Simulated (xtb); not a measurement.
**C2H4Si (Si(CCH)H3) at GFN0-xTB**

Aim: an optimisation with harmonic vibrations of C2H4Si (Si(CCH)H3). 

Program for the calculation: xtb 6.7.1.

4 further runs of the same task are left out: 4 set aside as unsound or not needed.

**1. The system as given**

C2H4Si: 7 atoms, total charge 0, spin state singlet. As SMILES, `[H][Si]([H])([H])C#C`. Geometry: relaxed at GFN2-xTB. The run starts from this shape.

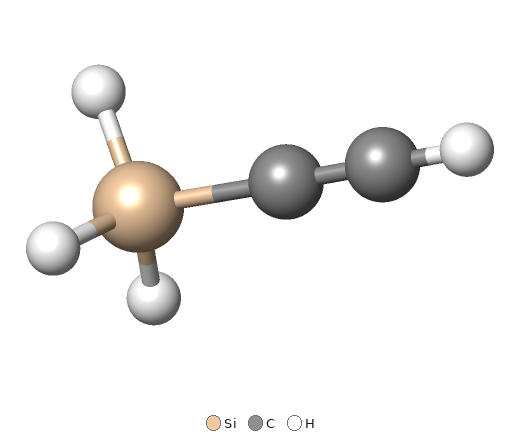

Viewed from a chosen angle; silicon light orange, carbon grey, hydrogen white.

**2. An optimisation with harmonic vibrations at GFN0-xTB**

geo.gen

```
7 C
 Si C H
   1  1     -0.00131000      0.00308000     -1.09105000
   2  2     -0.00895000      0.00136000      0.75728000
   3  2     -0.00000000     -0.00476000      1.95937000
   4  3      0.00625000     -0.00930000      3.01179000
   5  3      1.39383000      0.00760000     -1.53764000
   6  3     -0.69878000      1.20649000     -1.54922000
   7  3     -0.69103000     -1.20448000     -1.55054000
```

The run is started by

```
$ xtb geo.gen --gfn 0 --molden --ohess normal > geo.out 2> xtb.err
```

Output:

```text
* xtb version 6.7.1
   ID    Z sym.   atoms
    1   14 Si     1
    2    6 C      2, 3
    3    1 H      4-7

           -------------------------------------------------
          |                Calculation Setup                |
           -------------------------------------------------

          program call               : xtb geo.gen --gfn 0 --molden --ohess normal
          coordinate file            : geo.gen
          omp threads                :                     1

           -------------------------------------------------
          |                 G F N 0 - x T B                 |
           -------------------------------------------------

      * Hamiltonian:
        H0-scaling (s, p, d)           2.000000    2.486800    2.270000
        zeta-weighting                 1.000000
      * Dispersion:
        s8                             2.850000
        a1                             0.800000
        a2                             4.600000
        s9                             0.000000
      * Repulsion:
        kExp                           1.500000
        rExp                           1.000000
      * Coulomb:
        alpha                          0.000000
        third order                    atomic
        anisotropic                    false
      * Polar bond correction:
        rad-shift                      0.053700
        strength                      -0.012900
        en-exp                         3.484700
        en-scale                       0.509700

          ...................................................
          :                      SETUP                      :
          :.................................................:
          :  # basis functions                  26          :
          :  # atomic orbitals                  25          :
          :  # shells                           15          :
          :  # electrons                        16          :
          :  electronic temp.          300.0000000     K    :
          :  accuracy                    1.0000000          :
          :  -> integral cutoff          0.2500000E+02      :
          :  -> integral neglect         0.1000000E-07      :
          ...................................................
  Checking positiv definite overlap ...  done.

         #    Occupation            Energy/Eh            Energy/eV
      -------------------------------------------------------------
         1        2.0000           -0.6502608             -17.6945
         2        2.0000           -0.6225319             -16.9400
         3        2.0000           -0.5752740             -15.6540
[... 9 lines of this table left out ...]
        13                         -0.1953951              -5.3170
       ...                                ...                  ...
        25                          1.2681389              34.5078
      -------------------------------------------------------------
                  HL-Gap            0.1982310 Eh            5.3941 eV
             Fermi-level            0.0000000 Eh            0.0000 eV

 EHT (total)                   0 d,  0 h,  0 min,  0.001 sec
 EHT setup                      ...        0 min,  0.000 sec (  2.608%)
 Coordination number            ...        0 min,  0.000 sec (  1.615%)
 EEQ model density              ...        0 min,  0.000 sec (  1.502%)
 D4 Dispersion                  ...        0 min,  0.000 sec (  6.754%)
 Integral evaluation            ...        0 min,  0.000 sec ( 22.774%)
 Cholesky factorization         ...        0 min,  0.000 sec (  3.004%)
 Zeroth order Hamiltonian       ...        0 min,  0.000 sec ( 15.055%)
 Gradient calculation           ...        0 min,  0.000 sec ( 40.856%)

         :::::::::::::::::::::::::::::::::::::::::::::::::::::
         ::                     SUMMARY                     ::
         :::::::::::::::::::::::::::::::::::::::::::::::::::::
         :: total energy              -8.249680027684 Eh    ::
         :: gradient norm              0.015986236949 Eh/a0 ::
         :: HOMO-LUMO gap              5.394139800074 eV    ::
         ::.................................................::
         :: H0 energy                 -8.380083325943 Eh    ::
         :: repulsion energy           0.179685839260 Eh    ::
         :: electrostat energy        -0.048053100391 Eh    ::
         :: -> Gsolv                   0.000000000000 Eh    ::
         ::    -> Gsasa                0.000000000000 Eh    ::
         ::    -> Gshift               0.000000000000 Eh    ::
         :: dispersion energy         -0.001229440609 Eh    ::
         :: short-range corr.          0.000000000000 Eh    ::
         :: add. restraining           0.000000000000 Eh    ::
         :: total charge              -0.000000000000 e     ::
         :::::::::::::::::::::::::::::::::::::::::::::::::::::

      -----------------------------------------------------------
     |                   =====================                   |
     |                        A N C O P T                        |
     |                   =====================                   |
     |               Approximate Normal Coordinate               |
     |                Rational Function Optimizer                |
      -----------------------------------------------------------

[... 11 lines left out ...]
          :   energy convergence         0.5000000E-05 Eh   :
          :   grad. convergence          0.1000000E-02 Eh/α :
[... 20 lines left out ...]
 * total energy  :    -8.2496800 Eh     change        0.0000000E+00 Eh
[... 8 lines left out ...]
 * total energy  :    -8.2499321 Eh     change       -0.2521140E-03 Eh
[... 8 lines left out ...]
 * total energy  :    -8.2499506 Eh     change       -0.1842523E-04 Eh
[... 8 lines left out ...]
 * total energy  :    -8.2499138 Eh     change        0.3671937E-04 Eh
[... 8 lines left out ...]
 * total energy  :    -8.2499574 Eh     change       -0.4351278E-04 Eh
[... 8 lines left out ...]
 * total energy  :    -8.2499579 Eh     change       -0.5044156E-06 Eh
[... 4 lines left out ...]
   *** GEOMETRY OPTIMIZATION CONVERGED AFTER 6 ITERATIONS ***
[... 2 lines left out ...]
 total energy gain   :        -0.0002778 Eh       -0.1743 kcal/mol
[... 15 lines left out ...]
 final structure:
[... 29 lines left out ...]
          |                Final Singlepoint                |
[... 42 lines left out ...]
         :: total energy              -8.249957864780 Eh    ::
[... 25 lines left out ...]
writing file <hessian>, containing the non-mass-weighted Hessian matrix in atomic units (Eₕ/Bohr²).
[... 51 lines left out ...]
Topologies differ in total number of bonds
Writing topology from bond orders to xtbtopo.mol

MOs/occ written to file <molden.input>

 dipole moment from electron density (au)
     X       Y       Z
   0.0028  -0.0014   0.1064  total (Debye):    0.271

           -------------------------------------------------
          |                Geometry Summary                 |
           -------------------------------------------------

      molecular mass/u    :       56.1387335
   center of mass at/Å    :       -0.0014038       0.0004665      -0.0015613
  moments of inertia/u·Å² :        0.5820213E+01   0.1066001E+03   0.1066005E+03
rotational constants/cm⁻¹ :        0.2896395E+01   0.1581390E+00   0.1581383E+00

 * 4 selected distances

     #   Z          #   Z                                           value/Å
     2   6          3   6                                         1.2082581 (min)
     1  14          5   1                                         1.4549803
     1  14          6   1                                         1.4549796
     1  14          7   1                                         1.4549821 (max)

 * 2 distinct bonds (by element types)

   Z      Z             #   av. dist./Å        max./Å        min./Å
   6 C    6 C           1     1.2082581     1.2082581     1.2082581
   1 H   14 Si          3     1.4549807     1.4549821     1.4549796

           -------------------------------------------------
          |               Frequency Printout                |
           -------------------------------------------------
 projected vibrational frequencies (cm⁻¹)
eigval :       -0.00    -0.00     0.00     0.00     0.00     0.00
eigval :      153.77   153.82   495.13   495.22   522.05   673.80
eigval :      673.83   718.76   780.88   780.97  2082.70  2082.72
eigval :     2090.16  2109.45  3329.43
 reduced masses (amu)
    1:      6.27    2:      5.16    3:      4.95    4:      6.06    5:      5.67    6:      1.07
    7:      3.68    8:      3.68    9:      1.25   10:      1.25   11:     10.90   12:      1.21
   13:      1.21   14:      1.06   15:      1.04   16:      1.04   17:      1.05   18:      1.05
   19:      4.64   20:      1.08   21:      1.14
 IR intensities (km·mol⁻¹)
    1:      0.09    2:      0.29    3:      0.32    4:      0.03    5:      0.18    6:      0.00
    7:      4.50    8:      4.50    9:      1.59   10:      1.59   11:      0.97   12:     21.37
   13:     21.39   14:     17.71   15:      5.70   16:      5.72   17:     24.91   18:     24.91
   19:      4.31   20:     35.67   21:      4.84
 Raman intensities (Ä⁴*amu⁻¹)
    1:      0.00    2:      0.00    3:      0.00    4:      0.00    5:      0.00    6:      0.00
    7:      0.00    8:      0.00    9:      0.00   10:      0.00   11:      0.00   12:      0.00
   13:      0.00   14:      0.00   15:      0.00   16:      0.00   17:      0.00   18:      0.00
Molecule has the following symmetry elements: (C3) 3*(sigma)
It seems to be the C3v point group
   19:      0.00   20:      0.00   21:      0.00
 output can be read by thermo (or use thermo option).
 writing <g98.out> molden fake output.
 recommended (thermochemical) frequency scaling factor: 1.0
           -------------------------------------------------
          |             Thermodynamic Functions             |
           -------------------------------------------------

c3v symmetry found (for desy threshold:  0.10E+00) used in thermo

          ...................................................
          :                      SETUP                      :
          :.................................................:
          :  # frequencies                          15      :
          :  # imaginary freq.                       0      :
          :  linear?                             false      :
          :  only rotor calc.                    false      :
          :  symmetry                              c3v      :
          :  rotational number                       3      :
          :  scaling factor                  1.0000000      :
          :  rotor cutoff                   50.0000000 cm⁻¹ :
          :  imag. cutoff                  -20.0000000 cm⁻¹ :
          :.................................................:

    mode    ω/cm⁻¹     T·S(HO)/kcal·mol⁻¹    T·S(FR)/kcal·mol⁻¹   T·S(vib)
   ------------------------------------------------------------------------
       1    153.77    -0.78266 ( 98.89%)    -0.72330 (  1.11%)    -0.78201
       2    153.82    -0.78247 ( 98.90%)    -0.72320 (  1.10%)    -0.78181
   ------------------------------------------------------------------------

   temp. (K)  partition function   enthalpy   heat capacity  entropy
                                   cal/mol     cal/K/mol   cal/K/mol   J/K/mol
 298.15  VIB   5.62                 1543.414     11.453      8.604
         ROT  0.655E+04              888.727      2.981     20.442
         INT  0.368E+05             2432.142     14.433     29.046
         TR   0.129E+26             1481.212      4.968     37.997
         TOT                        3913.3540    19.4014    67.0430   280.5079

       T/K    H(0)-H(T)+PV         H(T)/Eh          T*S/Eh         G(T)/Eh
   ------------------------------------------------------------------------
    298.15    0.623633E-02    0.452902E-01    0.318543E-01    0.134359E-01
   ------------------------------------------------------------------------

         :::::::::::::::::::::::::::::::::::::::::::::::::::::
         ::                  THERMODYNAMIC                  ::
         :::::::::::::::::::::::::::::::::::::::::::::::::::::
         :: total free energy          -8.236521921927 Eh   ::
         ::.................................................::
         :: total energy               -8.249957864780 Eh   ::
         :: zero point energy           0.039053906056 Eh   ::
         :: G(RRHO) w/o ZPVE           -0.025617963203 Eh   ::
         :: G(RRHO) contrib.            0.013435942853 Eh   ::
         :::::::::::::::::::::::::::::::::::::::::::::::::::::

optimized geometry written to: xtbopt.gen

           -------------------------------------------------
          | TOTAL ENERGY               -8.249957864780 Eh   |
          | TOTAL ENTHALPY             -8.204667632194 Eh   |
          | TOTAL FREE ENERGY          -8.236521921927 Eh   |
          | GRADIENT NORM               0.000165836025 Eh/α |
          | HOMO-LUMO GAP               5.379483869949 eV   |
           -------------------------------------------------

------------------------------------------------------------------------
------------------------------------------------------------------------
 total:
 * wall-time:     0 d,  0 h,  0 min,  0.054 sec
 *  cpu-time:     0 d,  0 h,  0 min,  0.054 sec
 * ratio c/w:     1.000 speedup
 SCF:
 * wall-time:     0 d,  0 h,  0 min,  0.001 sec
 *  cpu-time:     0 d,  0 h,  0 min,  0.001 sec
 * ratio c/w:     1.000 speedup
 ANC optimizer:
 * wall-time:     0 d,  0 h,  0 min,  0.008 sec
 *  cpu-time:     0 d,  0 h,  0 min,  0.008 sec
 * ratio c/w:     1.000 speedup
 analytical hessian:
 * wall-time:     0 d,  0 h,  0 min,  0.036 sec
 *  cpu-time:     0 d,  0 h,  0 min,  0.036 sec
 * ratio c/w:     1.000 speedup
```

Standard error:

```text
normal termination of xtb
```

It took 0.066 s on 1 thread of Arm Neoverse V1, shared host.

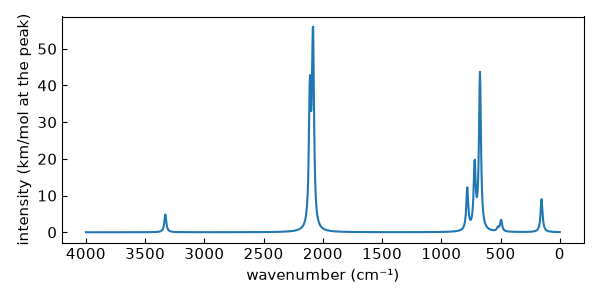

Harmonic infrared spectrum, unscaled, lines broadened by 10 cm⁻¹.

**3. What came out**

Level: GFN0-xTB.

```
                      quantity         value
       total energy at the end   -8.24996 Eh
                 dipole moment        0.27 D
                   HOMO energy     -12.48 eV
                   LUMO energy      -7.10 eV
                 HOMO–LUMO gap       5.38 eV
             dispersion energy  -3.22 kJ/mol
mean polarisability (D4 model)    54.0 bohr³
    lowest harmonic wavenumber      154 cm⁻¹
   highest harmonic wavenumber     3329 cm⁻¹
             zero-point energy  102.5 kJ/mol
```

At the final geometry: Bond lengths: Si1–C2 1.857 Å, C2–C3 1.208 Å, C3–H4 1.064 Å, Si1–H5 1.455 Å, Si1–H6 1.455 Å, Si1–H7 1.455 Å. Angles: Si1–C2–C3 179.5°, C2–Si1–H5 107.5°, C2–Si1–H6 107.6°, C2–Si1–H7 107.6°, C2–C3–H4 179.8°, H5–Si1–H6 111.3°, H5–Si1–H7 111.3°, H6–Si1–H7 111.3°. All 15 modes are real, so the shape is a minimum at this level.
